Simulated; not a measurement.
# How methods differ on [SnH5]− (SMILES [H][Sn-]([H])([H])([H])[H])

[SnH5]− has 6 atoms, charge -1, and is taken as a singlet. As SMILES, `[H][Sn-]([H])([H])([H])[H]`. Geometry: a GFN2-xTB relaxation, a rough one for these elements and not checked as a minimum.

Each level gives the vertical energy of the triplet above the singlet (eV). The values are calculated.

| level | kind | program | value (eV) | less FCI/STO-3G | CPU time (all runs) |
| --- | --- | --- | --- | --- | --- |
| SVWN5/STO-3G | LDA | unnamed code | 7.11 | -0.94 | 2.4 s |
| r2SCAN/STO-3G | meta-GGA | unnamed code | 7.50 | -0.55 | 8.5 s |
| PBE0/STO-3G | global hybrid | unnamed code | 7.75 | -0.30 | 4.1 s |
| CAM-B3LYP/STO-3G | range-separated hybrid | unnamed code | 7.96 | -0.09 | 4.8 s |
| wB97X/STO-3G | range-separated hybrid | unnamed code | 8.34 | +0.29 | 20 s |
| BCCD(T)/STO-3G | coupled cluster or CI | unnamed code | 8.07 | +0.02 | 2.3 s |
| CCSDT(Q)/STO-3G | coupled cluster or CI | unnamed code | 8.04 | -0.01 | 3.9 s |
| FCI/STO-3G | exact in the basis | unnamed code | 8.05 | 0.00 | 10 s |

FCI/STO-3G is exact within its basis and frozen core, so for wave-function methods in that basis the difference is their error; functionals converge differently with the basis, so for them it is only a difference. All-electron rows without a relativistic Hamiltonian named are non-relativistic. Spin-orbit coupling, which can split open shells on such heavy atoms by tenths of an eV, is left out. Sets without diffuse functions describe the anion poorly. The values span 7.11 to 8.34 eV. A triplet this far above the singlet is often a Rydberg-like or dissociative state; sets without diffuse functions put Rydberg states too high. All rows use very small basis sets, so even the best lies far from the true value. In the correlated wave-function rows the outer d shell of Sn is correlated, in sets not made for it. CPU times are rough (shared hosts): they show what a rung costs within a factor of a few.

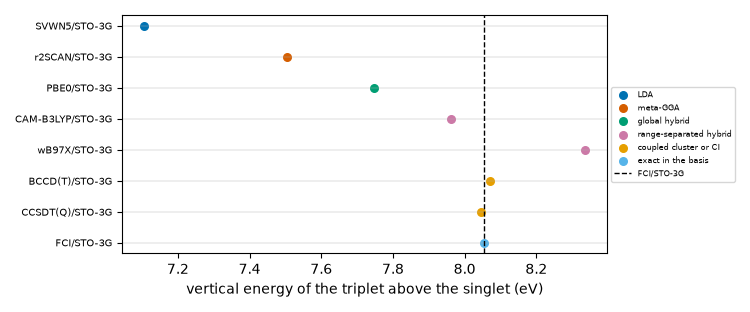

The values of the table, level by level.

Hardware used for the timed runs behind this: one thread of AMD EPYC 9R14 (Zen 4). The machines were shared, and the program was a development build.
